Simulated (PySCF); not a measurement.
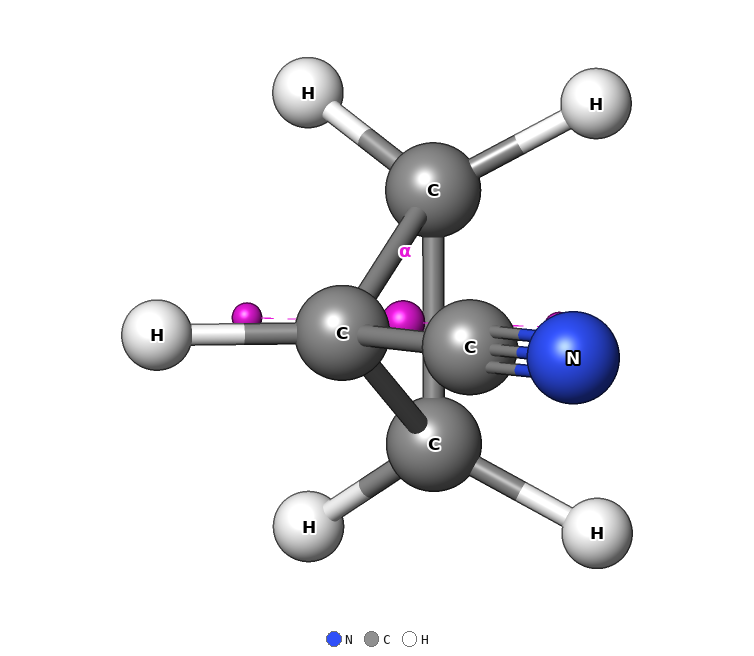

The small points mark where nucleus-independent chemical shifts (NICS) were computed: at the centre of each lettered ring and 1 Å above and below it. The computed structure is the end point of a PBE0-D3(BJ)/def2-SVP optimisation. No frequency run is at hand to confirm it as a minimum. Method: GIAO PBE/pcSseg-2 NMR shielding, non-relativistic, gas phase (PySCF 2.14.0).

Give NICS(0), NICS(1) and the out-of-plane component NICS(1)zz for each ring (means of the two sides).

```
ring  members  NICS(0)  NICS(1)  NICS(1)zz
   α       C3    −44.1     −8.8      −23.6
```

Values in ppm.

The PBE/pcSseg-2 NMR shielding run behind this (10 atoms in its input) took 50 s on one thread (processor not recorded).
